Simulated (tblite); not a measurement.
# C₅H₁₄BNSi: geometry relaxation (part 1 of 3)

The run: geometry relaxation of C₅H₁₄BNSi. Method and program: GFN2-xTB geometry optimisation, gas phase (tblite 0.8.0).

It belongs to a series of runs on one base structure; here: CH2 inserted into a N-C bond.

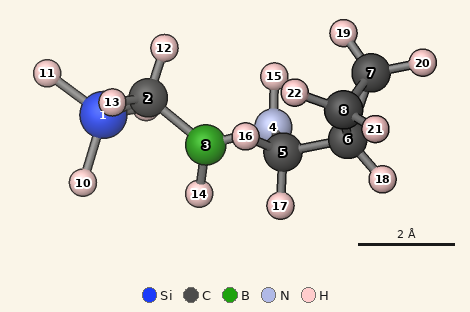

*The starting structure (ball-and-stick view, seen at a tilt; atoms are numbered from 1 in the order of the input).*

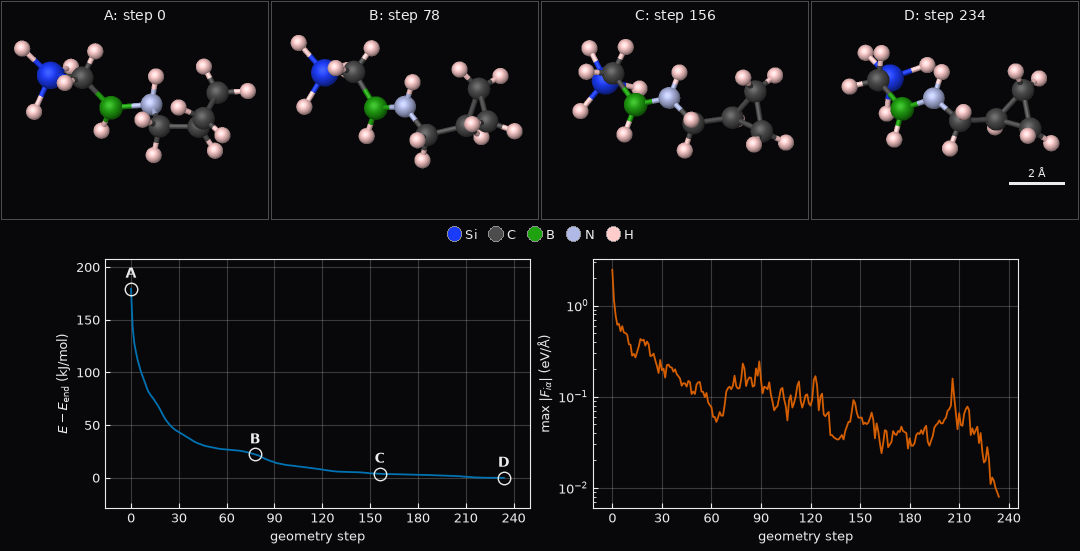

*Frames of the relaxation (ball-and-stick view, seen at a tilt) above the curves, on which the letters mark them (steps are counted from 0).*

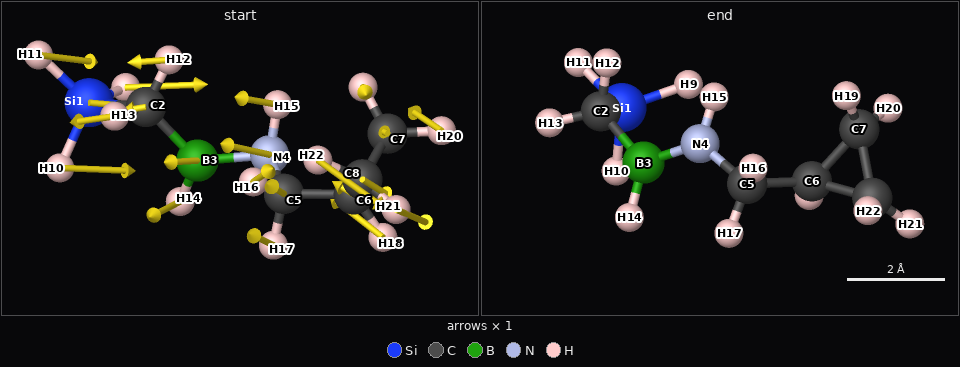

*Before (left) and after (right) the relaxation, at one scale (ball-and-stick view, seen at a tilt). The yellow arrows give the displacements, at true length.*

The largest move after the best rigid fit is that of H21, 2.17 Å. Largest moves by element: H 2.17 Å, N 1.72 Å, C 1.21 Å, B 1.20 Å, Si 1.20 Å. Among the contacts that change: B3–N4 1.519 → 1.382 Å, N4–H15 1.070 → 1.011 Å, C8–H22 1.127 → 1.080 Å, C5–H17 1.133 → 1.093 Å. Among the angles that change: B3–N4–C5 106.5° → 127.9°, B3–N4–H15 105.1° → 120.4°, C5–C6–C8 111.9° → 120.0°. The energy falls by 179.5 kJ/mol in 234 geometry steps. The largest force component goes from 2.5 to 0.008 eV/Å. (Atoms are counted from 1 in the order of the input.)

These pictures come from the run below.

Input file
```
{"job": {"kind": "relax", "xc": "GFN2-xTB", "basis": "xTB"}, "charge": 0, "multiplicity": 1}
Si    -4.014900     0.078100     0.546600
C     -2.263100    -0.576100     0.547800
B     -1.391600     0.337900    -0.381300
N     -0.001000     0.858200    -0.058900
C      0.908400     0.123700    -0.879900
C      2.357200     0.491500    -0.704500
C      3.045200     0.332300     0.616200
C      3.233300    -0.739800    -0.455000
H     -4.015500     1.470400     1.033300
H     -4.481800     0.070400    -0.868000
H     -4.859200    -0.815200     1.356100
H     -1.864600    -0.596600     1.572500
H     -2.353500    -1.634900     0.216000
H     -2.007900     0.932800    -1.227600
H      0.144700     0.640900     0.978800
H      0.790600    -0.986200    -0.775900
H      0.661600     0.417300    -1.946100
H      2.816800     1.141600    -1.484500
H      2.443000     0.089300     1.501900
H      4.009000     0.856900     0.834400
H      4.171800    -0.791600    -1.003700
H      2.661100    -1.681600    -0.220600
```

The first line tells a small driver script what to run in tblite; the rest is the geometry in Å.

Launched with:
```bash
OMP_NUM_THREADS=1 python <driver script> task.json out
```

Output
```
step      E/eV     max force
  0    -643.94691    3.484
  1    -644.31978    1.523
  2    -644.47744    0.919
  3    -644.56296    0.723
  4    -644.63845    0.671
  5    -644.69407    0.546
  6    -644.75253    0.718
  7    -644.79677    0.606
  8    -644.83891    0.528
  9    -644.88112    0.511
 10    -644.92671    0.591
 11    -644.96184    0.446
 12    -644.98633    0.401
 13    -645.00690    0.381
 14    -645.02871    0.372
 15    -645.05170    0.388
 16    -645.07511    0.385
 17    -645.09954    0.481
 18    -645.12761    0.454
 19    -645.15800    0.492
 20    -645.18808    0.402
 21    -645.21629    0.424
 22    -645.24102    0.381
 23    -645.26150    0.329
 24    -645.28031    0.372
 25    -645.29792    0.376
 26    -645.31315    0.326
 27    -645.32654    0.277
 28    -645.33798    0.251
 29    -645.34787    0.322
 30    -645.35755    0.260
 31    -645.36679    0.219
 32    -645.37585    0.199
 33    -645.38568    0.286
 34    -645.39554    0.275
 35    -645.40520    0.226
 36    -645.41490    0.215
 37    -645.42414    0.207
 38    -645.43390    0.276
 39    -645.44379    0.227
 40    -645.45345    0.218
 41    -645.46125    0.201
 42    -645.46797    0.206
 43    -645.47320    0.189
 44    -645.47905    0.169
 45    -645.48497    0.162
 46    -645.49073    0.159
 47    -645.49522    0.154
 48    -645.49870    0.122
 49    -645.50169    0.122
 50    -645.50465    0.112
 51    -645.50745    0.138
 52    -645.51035    0.148
 53    -645.51351    0.166
 54    -645.51720    0.139
 55    -645.52081    0.152
 56    -645.52324    0.114
 57    -645.52460    0.114
 58    -645.52593    0.091
 59    -645.52756    0.097
 60    -645.52935    0.090
 61    -645.53099    0.080
 62    -645.53234    0.074
 63    -645.53359    0.064
 64    -645.53490    0.070
 65    -645.53625    0.087
 66    -645.53755    0.075
 67    -645.53891    0.083
 68    -645.54057    0.099
 69    -645.54276    0.144
 70    -645.54552    0.162
 71    -645.54885    0.141
 72    -645.55226    0.128
 73    -645.55597    0.140
 74    -645.55989    0.198
 75    -645.56505    0.166
 76    -645.56851    0.129
 77    -645.57305    0.150
 78    -645.57769    0.176
 79    -645.58298    0.290
 80    -645.58660    0.232
 81    -645.59377    0.178
 82    -645.60212    0.191
 83    -645.61149    0.211
 84    -645.61926    0.201
 85    -645.62573    0.164
 86    -645.63235    0.148
 87    -645.63863    0.215
 88    -645.64476    0.223
 89    -645.64684    0.284
 90    -645.65558    0.162
 91    -645.65970    0.121
 92    -645.66461    0.155
 93    -645.66655    0.148
 94    -645.67013    0.137
 95    -645.67359    0.148
 96    -645.67700    0.112
 97    -645.68010    0.097
 98    -645.68234    0.081
 99    -645.68397    0.081
100    -645.68531    0.086
101    -645.68690    0.103
102    -645.68878    0.135
103    -645.69126    0.136
104    -645.69367    0.107
105    -645.69555    0.084
106    -645.69653    0.074
107    -645.69857    0.115
108    -645.70057    0.128
109    -645.70260    0.097
110    -645.70444    0.098
111    -645.70649    0.116
112    -645.70889    0.178
113    -645.71008    0.158
114    -645.71304    0.096
115    -645.71457    0.078
116    -645.71644    0.101
117    -645.71840    0.123
118    -645.72114    0.120
119    -645.72416    0.125
120    -645.72674    0.092
121    -645.72911    0.114
122    -645.73145    0.155
123    -645.73412    0.168
124    -645.73641    0.131
125    -645.73875    0.092
126    -645.74038    0.112
127    -645.74228    0.119
128    -645.74392    0.082
129    -645.74537    0.072
130    -645.74618    0.073
131    -645.74697    0.075
132    -645.74781    0.047
133    -645.74849    0.047
134    -645.74886    0.040
135    -645.74916    0.044
136    -645.74952    0.047
137    -645.74997    0.048
138    -645.75042    0.042
139    -645.75082    0.050
140    -645.75123    0.048
141    -645.75171    0.048
142    -645.75226    0.057
143    -645.75286    0.058
144    -645.75360    0.069
145    -645.75472    0.088
146    -645.75645    0.108
147    -645.75866    0.098
148    -645.76064    0.073
149    -645.76191    0.066
150    -645.76269    0.078
151    -645.76358    0.072
152    -645.76477    0.067
153    -645.76571    0.060
154    -645.76631    0.067
155    -645.76701    0.070
156    -645.76765    0.068
157    -645.76835    0.075
158    -645.76902    0.060
159    -645.76961    0.046
160    -645.77002    0.056
161    -645.77035    0.047
162    -645.77064    0.037
163    -645.77096    0.027
164    -645.77125    0.033
165    -645.77157    0.052
166    -645.77188    0.049
167    -645.77218    0.033
168    -645.77245    0.038
169    -645.77271    0.045
170    -645.77299    0.051
171    -645.77328    0.051
172    -645.77362    0.044
173    -645.77404    0.048
174    -645.77458    0.057
175    -645.77522    0.068
176    -645.77585    0.047
177    -645.77635    0.042
178    -645.77668    0.042
179    -645.77694    0.034
180    -645.77718    0.038
181    -645.77742    0.032
182    -645.77768    0.035
183    -645.77800    0.040
184    -645.77835    0.045
185    -645.77878    0.050
186    -645.77928    0.050
187    -645.77984    0.050
188    -645.78037    0.046
189    -645.78084    0.057
190    -645.78124    0.056
191    -645.78165    0.039
192    -645.78211    0.039
193    -645.78240    0.042
194    -645.78287    0.054
195    -645.78337    0.065
196    -645.78394    0.072
197    -645.78439    0.056
198    -645.78513    0.057
199    -645.78582    0.054
200    -645.78667    0.061
201    -645.78724    0.071
202    -645.78807    0.072
203    -645.78929    0.073
204    -645.79042    0.088
205    -645.79192    0.094
206    -645.78969    0.186
207    -645.79385    0.109
208    -645.79457    0.084
209    -645.79549    0.061
210    -645.79663    0.072
211    -645.79740    0.051
212    -645.79833    0.068
213    -645.79978    0.074
214    -645.80121    0.085
215    -645.80242    0.101
216    -645.80355    0.073
217    -645.80413    0.046
218    -645.80454    0.046
219    -645.80491    0.041
220    -645.80534    0.046
221    -645.80578    0.048
222    -645.80616    0.036
223    -645.80643    0.043
224    -645.80660    0.026
225    -645.80676    0.026
226    -645.80689    0.025
227    -645.80701    0.030
228    -645.80709    0.023
229    -645.80714    0.013
230    -645.80718    0.013
231    -645.80721    0.012
232    -645.80725    0.011
233    -645.80728    0.010
234    -645.80730    0.009
```

Trajectory as extended XYZ (Å, eV, eV/Å), 22 of the 235 frames kept, from step=0 to step=234
```
22
Properties=species:S:1:pos:R:3:forces:R:3 step=0 energy=-643.94691
Si   -4.0149    0.0781    0.5466   -0.8450   0.3870  -0.2800
C    -2.2631   -0.5761    0.5478    0.6070  -0.5490   0.2700
B    -1.3916    0.3379   -0.3813    0.3240   1.7240   0.0370
N    -0.0010    0.8582   -0.0589   -2.4640  -1.4790   1.9690
C     0.9084    0.1237   -0.8799    0.2260   0.4730  -1.5350
C     2.3572    0.4915   -0.7045    1.4730  -0.8860  -0.6490
C     3.0452    0.3323    0.6162    1.2460  -0.3060  -0.1100
C     3.2333   -0.7398   -0.4550   -1.0760  -0.0040   0.8970
H    -4.0155    1.4704    1.0333   -0.1070  -0.2170   0.0260
H    -4.4818    0.0704   -0.8680   -0.0230  -0.0300   0.4330
H    -4.8592   -0.8152    1.3561    0.0110   0.1380  -0.0250
H    -1.8646   -0.5966    1.5725   -0.0210  -0.2510  -0.1830
H    -2.3535   -1.6349    0.2160    0.3520   0.6330   0.1120
H    -2.0079    0.9328   -1.2276    0.8080  -0.5910  -0.1310
H     0.1447    0.6409    0.9788    0.2830   0.3790  -1.6170
H     0.7906   -0.9862   -0.7759    0.0500   0.5470  -0.1130
H     0.6616    0.4173   -1.9461   -0.0160  -0.5470   0.8250
H     2.8168    1.1416   -1.4845   -0.6540  -0.1260   0.9440
H     2.4430    0.0893    1.5019    0.4110   0.1510  -0.5480
H     4.0090    0.8569    0.8344   -1.3140  -0.0130  -0.1070
H     4.1718   -0.7916   -1.0037   -0.3300  -0.3000   0.4600
H     2.6611   -1.6816   -0.2206    1.0600   0.8670  -0.6760
22
Properties=species:S:1:pos:R:3:forces:R:3 step=11 energy=-644.96184
Si   -4.1283    0.0915    0.5944    0.2530  -0.0430   0.0640
C    -2.2984   -0.4400    0.6204   -0.2320   0.0880  -0.0370
B    -1.3847    0.4366   -0.3290   -0.1380   0.0160   0.2360
N    -0.0389    0.6804   -0.0018    0.1750  -0.3720  -0.1720
C     0.9113    0.1196   -0.9555    0.2110  -0.0100   0.0470
C     2.3836    0.4304   -0.7380   -0.0550   0.0290   0.0710
C     3.0472    0.2959    0.6072   -0.0750   0.0540  -0.0560
C     3.2763   -0.7419   -0.4461    0.1390  -0.0150   0.0630
H    -4.1404    1.4758    1.0914   -0.1760  -0.0860   0.0350
H    -4.5851    0.0623   -0.8025   -0.0690  -0.0090   0.1220
H    -4.9846   -0.7937    1.4109    0.1200   0.1370  -0.0890
H    -1.9090   -0.6087    1.6352   -0.1290   0.2310  -0.2520
H    -2.2106   -1.4116    0.1163   -0.1900  -0.0270   0.1100
H    -1.7386    0.7112   -1.4177    0.0320  -0.1280   0.0370
H     0.2508    0.5271    0.9552    0.0980  -0.0580  -0.0210
H     0.8107   -0.9861   -0.9138   -0.0010   0.2600  -0.1660
H     0.5945    0.4484   -1.9512    0.1220  -0.0550   0.0820
H     2.7785    1.2355   -1.3510   -0.0740  -0.1650  -0.0200
H     2.4740    0.0514    1.4923    0.0070  -0.0540  -0.1600
H     3.8446    1.0004    0.7976    0.0030  -0.0720   0.1020
H     4.2437   -0.8672   -0.9055    0.0910   0.2980  -0.0450
H     2.7929   -1.6978   -0.3115   -0.1120  -0.0220   0.0480
22
Properties=species:S:1:pos:R:3:forces:R:3 step=22 energy=-645.24102
Si   -4.2474    0.2036    0.6290   -0.0120  -0.0200   0.0470
C    -2.4165   -0.3023    0.6398    0.0870   0.0150  -0.0730
B    -1.3359    0.3125   -0.3391    0.0050  -0.0150  -0.1270
N     0.0204    0.3604   -0.0193   -0.1870  -0.0460  -0.0320
C     0.9980    0.0536   -1.0440   -0.0280   0.0750  -0.0940
C     2.4289    0.4280   -0.7434    0.1390   0.0290   0.0110
C     3.0319    0.3058    0.6280   -0.0550   0.0540   0.0300
C     3.3885   -0.6749   -0.4327    0.1010  -0.1150  -0.0730
H    -4.4551    1.5414    1.2246    0.0480  -0.1730  -0.2060
H    -4.7910    0.0761   -0.7429    0.0880   0.1510   0.2760
H    -4.9800   -0.7641    1.4798    0.0550   0.1220  -0.1020
H    -2.0363   -0.3610    1.6625   -0.1160  -0.0030   0.0090
H    -2.4236   -1.3347    0.2553   -0.0260   0.0270   0.2150
H    -1.5842    0.4930   -1.4833   -0.0940  -0.0490   0.1820
H     0.4060    0.2860    0.9149   -0.2480  -0.1140  -0.1270
H     0.9451   -1.0297   -1.2386    0.0860   0.0080  -0.0300
H     0.7004    0.5539   -1.9674   -0.1020   0.0110  -0.0280
H     2.8060    1.2126   -1.3825    0.0680   0.1760   0.1080
H     2.4090   -0.0459    1.4309   -0.0900  -0.0360   0.1450
H     3.7773    1.0147    0.9534   -0.0470   0.0990  -0.0850
H     4.3607   -0.6412   -0.8767    0.3750   0.0060  -0.0650
H     2.9876   -1.6684   -0.3509   -0.0470  -0.2030   0.0190
```

The GFN2-xTB geometry optimisation behind this (22 atoms in its input) needed 3.4 s of wall time on one thread of Arm Neoverse N1, with a peak memory of 0.19 GiB. The host was shared with other jobs, which can slow a run.
